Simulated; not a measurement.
# Simulated scanning tunnelling microscopy of two layers of 1T-BiSeBr

Constant-current images of two layers of 1T-BiSeBr, simulated with r²SCAN-D4, 18 × 18 k-points in the plane, at a sample bias of −2 V and +3 V. Heights count from the topmost atom.

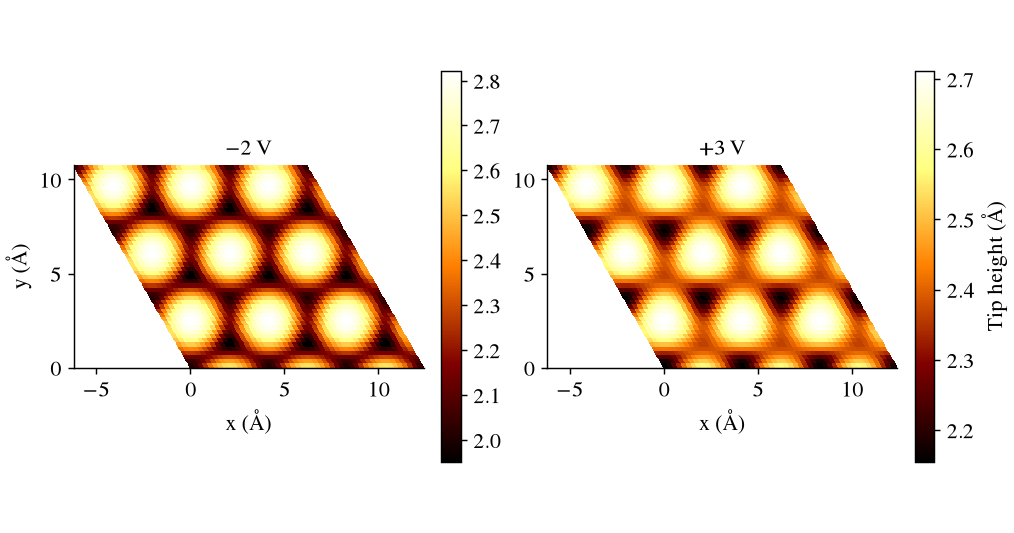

At −2 V, where electrons tunnel out of filled states of the sample, the tip stands highest over a Se atom of the outermost layer, and its height varies by 0.87 Å. At +3 V, where electrons tunnel into empty states of the sample, the tip stands highest over a Se atom of the outermost layer, and its height varies by 0.56 Å. Both polarities show the maximum at the same kind of site. The images rest on the density of states at the tip's centre (Tersoff–Hamann), without a real tip's shape or forces. Whether such a sheet can be made isn't tested here.

Measured cost: 2.4 min on 4 threads of Arm Neoverse N1, shared host (SCF and DOS, r2SCAN-D4, BiSeBr, 6 atoms, k-mesh 18×18×1, cutoff 500 eV).
